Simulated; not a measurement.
Molecular dynamics of AlNH$_{6}$O (part 1 of 3)

System: AlNH$_{6}$O.
Method: RKS B3LYP-D4/def2-SVP.

It belongs to a series of runs on one base structure; here: dynamics from the highest image of the converged band. Figures and captions count atoms from 1; the log counts them from 0 in places.

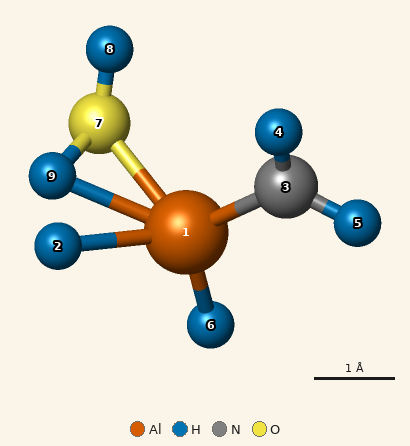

**Figure 1.** The structure as given in the input (ball-and-stick view, seen at a tilt; atoms are numbered from 1 in the order of the input). Sticks mark near contacts.

## Input file
```yaml
crystal:
  periodic: [false, false, false]
  atoms:
    - { symbol: Al, position_ang: [0.017671, 0.393066, -0.095578] }
    - { symbol: H, position_ang: [-0.164891, -0.411325, 1.500705] }
    - { symbol: "N", position_ang: [1.60796, 0.132301, -0.857582] }
    - { symbol: H, position_ang: [2.513443, 0.090334, -0.400176] }
    - { symbol: H, position_ang: [1.706916, -0.173019, -1.821519] }
    - { symbol: H, position_ang: [-1.296308, 0.306595, -0.958701] }
    - { symbol: O, position_ang: [0.028358, 1.740822, 1.22409] }
    - { symbol: H, position_ang: [0.818423, 2.253766, 1.448663] }
    - { symbol: H, position_ang: [-0.044271, 0.635459, 1.727799] }
basis:
  gaussian: { orbitals: def2-SVP }
hamiltonian:
  xc: b3lyp
  dispersion: d4
md:
  timestep: 0.5
  n_steps: 200
  ensemble: nve
  temperature: 100.0
  initial_velocities: maxwell_boltzmann
  seed: 6677
```

Run as:
```bash
dft run input.yaml --threads 1 --pin off --max-ram 2048MiB --backend cpu --events-out ev --progress --plain --runs-dir out
```

## Output
```
Engine: dft, aarch64-unknown-linux-gnu
Functional definition: B3LYP
  parameter a0 = 0.2
  parameter ax = 0.72
  parameter ac = 0.81
  exchange = (1 - a0 - ax)*slater_x + ax*b88_x + a0*exact_x
  correlation = (1 - ac)*vwn_rpa_c + ac*lyp_c
799 factors; integrals over basis functions are off by at most 4.7e-4 eV
mean field evaluation 1: about -10217.9099 eV, gradient 7.3e1 eV
mean field evaluation 2: about -10193.7470 eV, gradient 1.2e2 eV
mean field evaluation 4: about -10228.0612 eV, gradient 4.9e0 eV
mean field evaluation 8: about -10228.1161 eV, gradient 2.1e-1 eV
mean field -10228.11617925 eV, -375.8763367214 hartree, gradient 3.0e-5 eV, S^2 0.000000; 0 other end points of the search recorded, 0 dependent functions left out
the calculation of the forces begins
reference -10228.11642842 eV, -375.8763458783 hartree; 17, 17 occupied and 59, 59 virtual orbitals, 799 factors
md step     0: t =     0.00 fs  T =   100.0 K  F+E_penalty+E_count = -10228.31074678 eV  E_kin = 0.090482 eV  conserved = -10228.22026478 eV  (24 SCF iters)
these checks for a lower state are left out or cut short: starts, cluster_reference, orbital_swaps, neighbouring_geometries, increment
799 factors; integrals over basis functions are off by at most 4.8e-4 eV
mean field evaluation 16: about -10228.1039 eV, gradient 7.0e-1 eV
mean field -10228.11298007 eV, -375.8762191537 hartree, gradient 3.9e-5 eV, S^2 0.000000; 0 other end points of the search recorded, 0 dependent functions left out
the calculation of the forces begins
reference -10228.11322938 eV, -375.8762283155 hartree; 17, 17 occupied and 59, 59 virtual orbitals, 799 factors
md step     1: t =     0.50 fs  T =    96.4 K  F+E_penalty+E_count = -10228.30741944 eV  E_kin = 0.087236 eV  conserved = -10228.22018303 eV  (25 SCF iters)
[... from here on the SCF iterations and repeated set-up lines of each step are left out, up to the last step ...]
md step     2: t =     1.00 fs  T =    87.0 K  F+E_penalty+E_count = -10228.29871877 eV  E_kin = 0.078722 eV  conserved = -10228.21999636 eV  (25 SCF iters)
md step     3: t =     1.50 fs  T =    74.9 K  F+E_penalty+E_count = -10228.28753296 eV  E_kin = 0.067747 eV  conserved = -10228.21978549 eV  (22 SCF iters)
md step     4: t =     2.00 fs  T =    63.6 K  F+E_penalty+E_count = -10228.27716112 eV  E_kin = 0.057534 eV  conserved = -10228.21962757 eV  (22 SCF iters)
md step     5: t =     2.50 fs  T =    55.8 K  F+E_penalty+E_count = -10228.27009148 eV  E_kin = 0.050520 eV  conserved = -10228.21957194 eV  (22 SCF iters)
md step     6: t =     3.00 fs  T =    52.6 K  F+E_penalty+E_count = -10228.26720620 eV  E_kin = 0.047577 eV  conserved = -10228.21962967 eV  (22 SCF iters)
md step     7: t =     3.50 fs  T =    52.9 K  F+E_penalty+E_count = -10228.26760846 eV  E_kin = 0.047838 eV  conserved = -10228.21977072 eV  (22 SCF iters)
md step     8: t =     4.00 fs  T =    54.4 K  F+E_penalty+E_count = -10228.26911120 eV  E_kin = 0.049181 eV  conserved = -10228.21993017 eV  (22 SCF iters)
md step     9: t =     4.50 fs  T =    54.4 K  F+E_penalty+E_count = -10228.26926640 eV  E_kin = 0.049238 eV  conserved = -10228.22002877 eV  (25 SCF iters)
md step    10: t =     5.00 fs  T =    51.5 K  F+E_penalty+E_count = -10228.26660350 eV  E_kin = 0.046598 eV  conserved = -10228.22000599 eV  (25 SCF iters)
md step    11: t =     5.50 fs  T =    46.1 K  F+E_penalty+E_count = -10228.26154191 eV  E_kin = 0.041683 eV  conserved = -10228.21985850 eV  (24 SCF iters)
md step    12: t =     6.00 fs  T =    40.6 K  F+E_penalty+E_count = -10228.25640227 eV  E_kin = 0.036745 eV  conserved = -10228.21965700 eV  (22 SCF iters)
md step    13: t =     6.50 fs  T =    38.4 K  F+E_penalty+E_count = -10228.25429506 eV  E_kin = 0.034779 eV  conserved = -10228.21951606 eV  (22 SCF iters)
md step    14: t =     7.00 fs  T =    41.8 K  F+E_penalty+E_count = -10228.25736992 eV  E_kin = 0.037845 eV  conserved = -10228.21952484 eV  (22 SCF iters)
md step    15: t =     7.50 fs  T =    50.6 K  F+E_penalty+E_count = -10228.26547378 eV  E_kin = 0.045788 eV  conserved = -10228.21968563 eV  (22 SCF iters)
md step    16: t =     8.00 fs  T =    62.1 K  F+E_penalty+E_count = -10228.27611366 eV  E_kin = 0.056200 eV  conserved = -10228.21991347 eV  (24 SCF iters)
md step    17: t =     8.50 fs  T =    72.5 K  F+E_penalty+E_count = -10228.28573720 eV  E_kin = 0.065643 eV  conserved = -10228.22009387 eV  (25 SCF iters)
md step    18: t =     9.00 fs  T =    78.8 K  F+E_penalty+E_count = -10228.29148523 eV  E_kin = 0.071336 eV  conserved = -10228.22014876 eV  (25 SCF iters)
md step    19: t =     9.50 fs  T =    80.0 K  F+E_penalty+E_count = -10228.29241596 eV  E_kin = 0.072347 eV  conserved = -10228.22006852 eV  (25 SCF iters)
md step    20: t =    10.00 fs  T =    77.1 K  F+E_penalty+E_count = -10228.28969721 eV  E_kin = 0.069797 eV  conserved = -10228.21990026 eV  (25 SCF iters)
md step    21: t =    10.50 fs  T =    73.1 K  F+E_penalty+E_count = -10228.28589982 eV  E_kin = 0.066183 eV  conserved = -10228.21971699 eV  (24 SCF iters)
md step    22: t =    11.00 fs  T =    71.0 K  F+E_penalty+E_count = -10228.28386147 eV  E_kin = 0.064275 eV  conserved = -10228.21958665 eV  (25 SCF iters)
md step    23: t =    11.50 fs  T =    73.0 K  F+E_penalty+E_count = -10228.28561277 eV  E_kin = 0.066062 eV  conserved = -10228.21955098 eV  (25 SCF iters)
md step    24: t =    12.00 fs  T =    79.7 K  F+E_penalty+E_count = -10228.29171179 eV  E_kin = 0.072096 eV  conserved = -10228.21961542 eV  (25 SCF iters)
md step    25: t =    12.50 fs  T =    90.0 K  F+E_penalty+E_count = -10228.30116096 eV  E_kin = 0.081413 eV  conserved = -10228.21974795 eV  (24 SCF iters)
md step    26: t =    13.00 fs  T =   101.7 K  F+E_penalty+E_count = -10228.31192343 eV  E_kin = 0.092035 eV  conserved = -10228.21988796 eV  (24 SCF iters)
md step    27: t =    13.50 fs  T =   112.6 K  F+E_penalty+E_count = -10228.32188256 eV  E_kin = 0.101914 eV  conserved = -10228.21996869 eV  (24 SCF iters)
md step    28: t =    14.00 fs  T =   121.5 K  F+E_penalty+E_count = -10228.32988493 eV  E_kin = 0.109936 eV  conserved = -10228.21994863 eV  (24 SCF iters)
md step    29: t =    14.50 fs  T =   128.8 K  F+E_penalty+E_count = -10228.33636533 eV  E_kin = 0.116525 eV  conserved = -10228.21984077 eV  (24 SCF iters)
md step    30: t =    15.00 fs  T =   136.4 K  F+E_penalty+E_count = -10228.34312892 eV  E_kin = 0.123415 eV  conserved = -10228.21971389 eV  (24 SCF iters)
md step    31: t =    15.50 fs  T =   146.6 K  F+E_penalty+E_count = -10228.35229216 eV  E_kin = 0.132637 eV  conserved = -10228.21965469 eV  (23 SCF iters)
md step    32: t =    16.00 fs  T =   160.5 K  F+E_penalty+E_count = -10228.36496432 eV  E_kin = 0.145254 eV  conserved = -10228.21971020 eV  (24 SCF iters)
md step    33: t =    16.50 fs  T =   177.6 K  F+E_penalty+E_count = -10228.38052676 eV  E_kin = 0.160673 eV  conserved = -10228.21985333 eV  (24 SCF iters)
md step    34: t =    17.00 fs  T =   195.6 K  F+E_penalty+E_count = -10228.39702091 eV  E_kin = 0.177022 eV  conserved = -10228.21999854 eV  (24 SCF iters)
md step    35: t =    17.50 fs  T =   212.6 K  F+E_penalty+E_count = -10228.41240617 eV  E_kin = 0.192347 eV  conserved = -10228.22005933 eV  (24 SCF iters, 3 dispersion substeps)
md step    36: t =    18.00 fs  T =   227.5 K  F+E_penalty+E_count = -10228.42584624 eV  E_kin = 0.205841 eV  conserved = -10228.22000511 eV  (24 SCF iters, 3 dispersion substeps)
md step    37: t =    18.50 fs  T =   241.2 K  F+E_penalty+E_count = -10228.43816907 eV  E_kin = 0.218287 eV  conserved = -10228.21988234 eV  (24 SCF iters, 3 dispersion substeps)
md step    38: t =    19.00 fs  T =   255.8 K  F+E_penalty+E_count = -10228.45119588 eV  E_kin = 0.231414 eV  conserved = -10228.21978197 eV  (24 SCF iters, 3 dispersion substeps)
md step    39: t =    19.50 fs  T =   272.6 K  F+E_penalty+E_count = -10228.46641604 eV  E_kin = 0.246640 eV  conserved = -10228.21977614 eV  (24 SCF iters, 3 dispersion substeps)
md step    40: t =    20.00 fs  T =   291.8 K  F+E_penalty+E_count = -10228.48392238 eV  E_kin = 0.264049 eV  conserved = -10228.21987387 eV  (24 SCF iters, 3 dispersion substeps)
md step    41: t =    20.50 fs  T =   311.9 K  F+E_penalty+E_count = -10228.50226448 eV  E_kin = 0.282239 eV  conserved = -10228.22002522 eV  (24 SCF iters, 3 dispersion substeps)
md step    42: t =    21.00 fs  T =   330.5 K  F+E_penalty+E_count = -10228.51918344 eV  E_kin = 0.299024 eV  conserved = -10228.22015962 eV  (24 SCF iters, 3 dispersion substeps)
md step    43: t =    21.50 fs  T =   345.3 K  F+E_penalty+E_count = -10228.53268173 eV  E_kin = 0.312460 eV  conserved = -10228.22022188 eV  (24 SCF iters, 3 dispersion substeps)
md step    44: t =    22.00 fs  T =   355.5 K  F+E_penalty+E_count = -10228.54188542 eV  E_kin = 0.321697 eV  conserved = -10228.22018795 eV  (24 SCF iters, 3 dispersion substeps)
md step    45: t =    22.50 fs  T =   361.8 K  F+E_penalty+E_count = -10228.54743666 eV  E_kin = 0.327371 eV  conserved = -10228.22006523 eV  (24 SCF iters, 3 dispersion substeps)
md step    46: t =    23.00 fs  T =   366.3 K  F+E_penalty+E_count = -10228.55136739 eV  E_kin = 0.331474 eV  conserved = -10228.21989307 eV  (24 SCF iters, 3 dispersion substeps)
md step    47: t =    23.50 fs  T =   372.1 K  F+E_penalty+E_count = -10228.55646279 eV  E_kin = 0.336727 eV  conserved = -10228.21973606 eV  (24 SCF iters, 3 dispersion substeps)
md step    48: t =    24.00 fs  T =   381.9 K  F+E_penalty+E_count = -10228.56523496 eV  E_kin = 0.345571 eV  conserved = -10228.21966383 eV  (24 SCF iters, 3 dispersion substeps)
md step    49: t =    24.50 fs  T =   396.9 K  F+E_penalty+E_count = -10228.57884037 eV  E_kin = 0.359121 eV  conserved = -10228.21971891 eV  (24 SCF iters, 3 dispersion substeps)
md step    50: t =    25.00 fs  T =   416.2 K  F+E_penalty+E_count = -10228.59643691 eV  E_kin = 0.376546 eV  conserved = -10228.21989047 eV  (23 SCF iters, 3 dispersion substeps)
md step    51: t =    25.50 fs  T =   436.8 K  F+E_penalty+E_count = -10228.61537889 eV  E_kin = 0.395269 eV  conserved = -10228.22010948 eV  (23 SCF iters, 3 dispersion substeps)
md step    52: t =    26.00 fs  T =   455.4 K  F+E_penalty+E_count = -10228.63231430 eV  E_kin = 0.412045 eV  conserved = -10228.22026913 eV  (24 SCF iters, 3 dispersion substeps)
md step    53: t =    26.50 fs  T =   469.2 K  F+E_penalty+E_count = -10228.64483286 eV  E_kin = 0.424559 eV  conserved = -10228.22027426 eV  (24 SCF iters, 3 dispersion substeps)
md step    54: t =    27.00 fs  T =   478.3 K  F+E_penalty+E_count = -10228.65289238 eV  E_kin = 0.432786 eV  conserved = -10228.22010620 eV  (24 SCF iters, 3 dispersion substeps)
md step    55: t =    27.50 fs  T =   485.4 K  F+E_penalty+E_count = -10228.65904957 eV  E_kin = 0.439188 eV  conserved = -10228.21986138 eV  (23 SCF iters, 3 dispersion substeps)
md step    56: t =    28.00 fs  T =   494.3 K  F+E_penalty+E_count = -10228.66697884 eV  E_kin = 0.447273 eV  conserved = -10228.21970624 eV  (24 SCF iters, 3 dispersion substeps)
md step    57: t =    28.50 fs  T =   507.6 K  F+E_penalty+E_count = -10228.67899889 eV  E_kin = 0.459243 eV  conserved = -10228.21975593 eV  (24 SCF iters, 3 dispersion substeps)
md step    58: t =    29.00 fs  T =   524.3 K  F+E_penalty+E_count = -10228.69437693 eV  E_kin = 0.474394 eV  conserved = -10228.21998258 eV  (24 SCF iters, 3 dispersion substeps)
md step    59: t =    29.50 fs  T =   541.0 K  F+E_penalty+E_count = -10228.70972659 eV  E_kin = 0.489482 eV  conserved = -10228.22024447 eV  (24 SCF iters, 3 dispersion substeps)
md step    60: t =    30.00 fs  T =   553.4 K  F+E_penalty+E_count = -10228.72109753 eV  E_kin = 0.500700 eV  conserved = -10228.22039793 eV  (24 SCF iters, 3 dispersion substeps)
md step    61: t =    30.50 fs  T =   559.0 K  F+E_penalty+E_count = -10228.72615767 eV  E_kin = 0.505779 eV  conserved = -10228.22037911 eV  (24 SCF iters, 3 dispersion substeps)
md step    62: t =    31.00 fs  T =   558.1 K  F+E_penalty+E_count = -10228.72521401 eV  E_kin = 0.505001 eV  conserved = -10228.22021290 eV  (23 SCF iters, 3 dispersion substeps)
md step    63: t =    31.50 fs  T =   553.6 K  F+E_penalty+E_count = -10228.72086610 eV  E_kin = 0.500886 eV  conserved = -10228.21998028 eV  (24 SCF iters, 3 dispersion substeps)
md step    64: t =    32.00 fs  T =   549.2 K  F+E_penalty+E_count = -10228.71674878 eV  E_kin = 0.496968 eV  conserved = -10228.21978126 eV  (24 SCF iters, 3 dispersion substeps)
md step    65: t =    32.50 fs  T =   548.5 K  F+E_penalty+E_count = -10228.71595574 eV  E_kin = 0.496257 eV  conserved = -10228.21969874 eV  (24 SCF iters, 3 dispersion substeps)
md step    66: t =    33.00 fs  T =   552.6 K  F+E_penalty+E_count = -10228.71973114 eV  E_kin = 0.499965 eV  conserved = -10228.21976628 eV  (24 SCF iters, 3 dispersion substeps)
md step    67: t =    33.50 fs  T =   560.3 K  F+E_penalty+E_count = -10228.72695418 eV  E_kin = 0.507004 eV  conserved = -10228.21995053 eV  (24 SCF iters, 3 dispersion substeps)
md step    68: t =    34.00 fs  T =   568.6 K  F+E_penalty+E_count = -10228.73467289 eV  E_kin = 0.514509 eV  conserved = -10228.22016397 eV  (24 SCF iters, 3 dispersion substeps)
md step    69: t =    34.50 fs  T =   573.8 K  F+E_penalty+E_count = -10228.73948479 eV  E_kin = 0.519184 eV  conserved = -10228.22030061 eV  (24 SCF iters, 3 dispersion substeps)
md step    70: t =    35.00 fs  T =   573.5 K  F+E_penalty+E_count = -10228.73921235 eV  E_kin = 0.518936 eV  conserved = -10228.22027670 eV  (24 SCF iters, 3 dispersion substeps)
md step    71: t =    35.50 fs  T =   568.2 K  F+E_penalty+E_count = -10228.73419642 eV  E_kin = 0.514120 eV  conserved = -10228.22007678 eV  (24 SCF iters, 3 dispersion substeps)
md step    72: t =    36.00 fs  T =   561.1 K  F+E_penalty+E_count = -10228.72748107 eV  E_kin = 0.507690 eV  conserved = -10228.21979118 eV  (24 SCF iters, 3 dispersion substeps)
md step    73: t =    36.50 fs  T =   556.8 K  F+E_penalty+E_count = -10228.72337577 eV  E_kin = 0.503779 eV  conserved = -10228.21959685 eV  (24 SCF iters, 3 dispersion substeps)
md step    74: t =    37.00 fs  T =   558.3 K  F+E_penalty+E_count = -10228.72479864 eV  E_kin = 0.505158 eV  conserved = -10228.21964103 eV  (23 SCF iters, 3 dispersion substeps)
md step    75: t =    37.50 fs  T =   565.0 K  F+E_penalty+E_count = -10228.73110842 eV  E_kin = 0.511191 eV  conserved = -10228.21991718 eV  (24 SCF iters, 3 dispersion substeps)
md step    76: t =    38.00 fs  T =   572.4 K  F+E_penalty+E_count = -10228.73821888 eV  E_kin = 0.517960 eV  conserved = -10228.22025909 eV  (24 SCF iters, 3 dispersion substeps)
md step    77: t =    38.50 fs  T =   575.3 K  F+E_penalty+E_count = -10228.74105539 eV  E_kin = 0.520586 eV  conserved = -10228.22046930 eV  (23 SCF iters, 3 dispersion substeps)
md step    78: t =    39.00 fs  T =   570.4 K  F+E_penalty+E_count = -10228.73652049 eV  E_kin = 0.516073 eV  conserved = -10228.22044762 eV  (24 SCF iters, 3 dispersion substeps)
md step    79: t =    39.50 fs  T =   557.9 K  F+E_penalty+E_count = -10228.72505396 eV  E_kin = 0.504829 eV  conserved = -10228.22022456 eV  (24 SCF iters, 3 dispersion substeps)
md step    80: t =    40.00 fs  T =   541.9 K  F+E_penalty+E_count = -10228.71020397 eV  E_kin = 0.490286 eV  conserved = -10228.21991834 eV  (24 SCF iters, 3 dispersion substeps)
md step    81: t =    40.50 fs  T =   527.3 K  F+E_penalty+E_count = -10228.69680079 eV  E_kin = 0.477130 eV  conserved = -10228.21967118 eV  (24 SCF iters, 3 dispersion substeps)
md step    82: t =    41.00 fs  T =   518.5 K  F+E_penalty+E_count = -10228.68872068 eV  E_kin = 0.469129 eV  conserved = -10228.21959173 eV  (24 SCF iters, 3 dispersion substeps)
md step    83: t =    41.50 fs  T =   516.6 K  F+E_penalty+E_count = -10228.68717746 eV  E_kin = 0.467466 eV  conserved = -10228.21971110 eV  (23 SCF iters, 3 dispersion substeps)
md step    84: t =    42.00 fs  T =   519.7 K  F+E_penalty+E_count = -10228.69023740 eV  E_kin = 0.470268 eV  conserved = -10228.21996911 eV  (24 SCF iters, 3 dispersion substeps)
md step    85: t =    42.50 fs  T =   523.3 K  F+E_penalty+E_count = -10228.69376014 eV  E_kin = 0.473517 eV  conserved = -10228.22024329 eV  (24 SCF iters, 3 dispersion substeps)
md step    86: t =    43.00 fs  T =   522.7 K  F+E_penalty+E_count = -10228.69333181 eV  E_kin = 0.472930 eV  conserved = -10228.22040226 eV  (24 SCF iters, 3 dispersion substeps)
md step    87: t =    43.50 fs  T =   515.0 K  F+E_penalty+E_count = -10228.68635458 eV  E_kin = 0.465997 eV  conserved = -10228.22035795 eV  (24 SCF iters, 3 dispersion substeps)
md step    88: t =    44.00 fs  T =   501.0 K  F+E_penalty+E_count = -10228.67344302 eV  E_kin = 0.453337 eV  conserved = -10228.22010624 eV  (24 SCF iters, 3 dispersion substeps)
md step    89: t =    44.50 fs  T =   484.9 K  F+E_penalty+E_count = -10228.65846823 eV  E_kin = 0.438718 eV  conserved = -10228.21975063 eV  (24 SCF iters, 3 dispersion substeps)
md step    90: t =    45.00 fs  T =   472.4 K  F+E_penalty+E_count = -10228.64691473 eV  E_kin = 0.427434 eV  conserved = -10228.21948024 eV  (24 SCF iters, 3 dispersion substeps)
md step    91: t =    45.50 fs  T =   468.0 K  F+E_penalty+E_count = -10228.64296919 eV  E_kin = 0.423499 eV  conserved = -10228.21947008 eV  (26 SCF iters, 3 dispersion substeps)
md step    92: t =    46.00 fs  T =   472.1 K  F+E_penalty+E_count = -10228.64688533 eV  E_kin = 0.427136 eV  conserved = -10228.21974935 eV  (27 SCF iters, 3 dispersion substeps)
md step    93: t =    46.50 fs  T =   480.1 K  F+E_penalty+E_count = -10228.65454734 eV  E_kin = 0.434384 eV  conserved = -10228.22016348 eV  (26 SCF iters, 3 dispersion substeps)
md step    94: t =    47.00 fs  T =   485.5 K  F+E_penalty+E_count = -10228.65977018 eV  E_kin = 0.439290 eV  conserved = -10228.22048047 eV  (27 SCF iters, 3 dispersion substeps)
md step    95: t =    47.50 fs  T =   483.2 K  F+E_penalty+E_count = -10228.65778541 eV  E_kin = 0.437242 eV  conserved = -10228.22054326 eV  (27 SCF iters, 3 dispersion substeps)
md step    96: t =    48.00 fs  T =   472.3 K  F+E_penalty+E_count = -10228.64766897 eV  E_kin = 0.427327 eV  conserved = -10228.22034151 eV  (27 SCF iters, 3 dispersion substeps)
md step    97: t =    48.50 fs  T =   456.0 K  F+E_penalty+E_count = -10228.63256458 eV  E_kin = 0.412579 eV  conserved = -10228.21998585 eV  (27 SCF iters, 3 dispersion substeps)
md step    98: t =    49.00 fs  T =   440.3 K  F+E_penalty+E_count = -10228.61799683 eV  E_kin = 0.398354 eV  conserved = -10228.21964298 eV  (27 SCF iters, 3 dispersion substeps)
md step    99: t =    49.50 fs  T =   430.8 K  F+E_penalty+E_count = -10228.60927920 eV  E_kin = 0.389815 eV  conserved = -10228.21946408 eV  (26 SCF iters, 3 dispersion substeps)
md step   100: t =    50.00 fs  T =   430.6 K  F+E_penalty+E_count = -10228.60914161 eV  E_kin = 0.389614 eV  conserved = -10228.21952727 eV  (26 SCF iters, 3 dispersion substeps)
md step   101: t =    50.50 fs  T =   438.4 K  F+E_penalty+E_count = -10228.61651071 eV  E_kin = 0.396705 eV  conserved = -10228.21980576 eV  (24 SCF iters, 3 dispersion substeps)
md step   102: t =    51.00 fs  T =   449.5 K  F+E_penalty+E_count = -10228.62693830 eV  E_kin = 0.406760 eV  conserved = -10228.22017850 eV  (27 SCF iters, 3 dispersion substeps)
md step   103: t =    51.50 fs  T =   457.6 K  F+E_penalty+E_count = -10228.63451262 eV  E_kin = 0.414035 eV  conserved = -10228.22047750 eV  (26 SCF iters, 3 dispersion substeps)
md step   104: t =    52.00 fs  T =   457.5 K  F+E_penalty+E_count = -10228.63450864 eV  E_kin = 0.413957 eV  conserved = -10228.22055161 eV  (27 SCF iters, 3 dispersion substeps)
md step   105: t =    52.50 fs  T =   448.1 K  F+E_penalty+E_count = -10228.62574603 eV  E_kin = 0.405411 eV  conserved = -10228.22033483 eV  (27 SCF iters, 3 dispersion substeps)
```

Cost: the B3LYP-D4/def2-SVP dynamics run behind this (9 atoms in its input) took 8.2 min (wall time) on one thread of Arm Neoverse V1, with a peak memory of 0.14 GiB. The host was shared with other jobs. The program was a development build.
